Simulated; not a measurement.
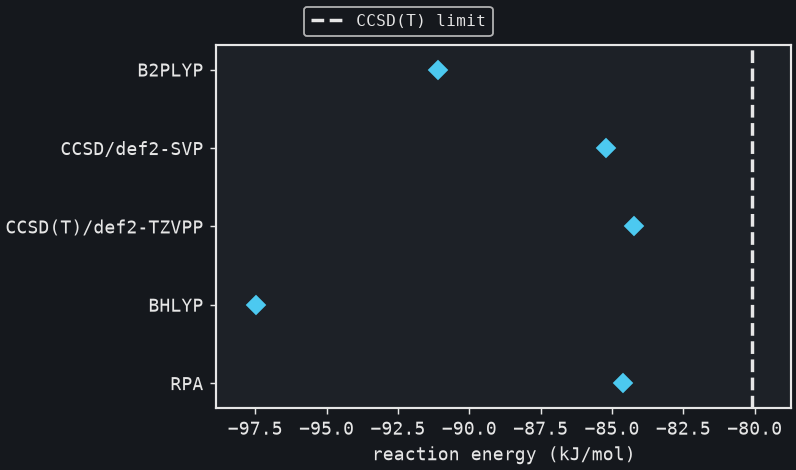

Electronic reaction energy of GeSiH₆S (S[SiH2][GeH3]) + H₂O (O) → SiH₄SO (O[SiH2]S) + GeH₄ ([GeH4]) (SMILES in brackets) at several levels (functionals in def2-TZVPP unless a basis is named), isolated molecules at PBE0-D4 triple-zeta geometries, minima by their frequencies, no zero-point or thermal terms. The line is frozen-core CCSD(T) at the basis limit (MP2 extrapolated from triple and quadruple zeta, plus CCSD(T) less MP2 in a smaller set). B2PLYP and RPA hold a correlation term that converges slowly with the basis, so part of the distance to the limit is basis error. No dispersion term is added to B2PLYP. The distance of CCSD/def2-SVP and CCSD(T)/def2-TZVPP to the limit includes basis error. The limit lies 4.1 kJ/mol from CCSD(T)/def2-TZVPP, so the line itself is uncertain by a part of that.

Question: Which level comes closest to the line (CCSD(T) limit), and which misses most?

Answer: Closest CCSD(T)/def2-TZVPP (−84.2 kJ/mol), against −80.1 kJ/mol; farthest BHLYP (−97.5 kJ/mol).

Question: What do zero-point energy and temperature add?

Answer: Zero-point change −1.6 kJ/mol; at 298.15 K and 1 bar the CCSD(T) limit plus thermal terms gives an enthalpy of reaction of −85.5 and a free energy of −79.2 kJ/mol (harmonic PBE0-D4 modes, ideal gas).

Note: no scalar relativity up to krypton; outer-core shells are correlated without core-valence functions, which makes the correlated values less sure.
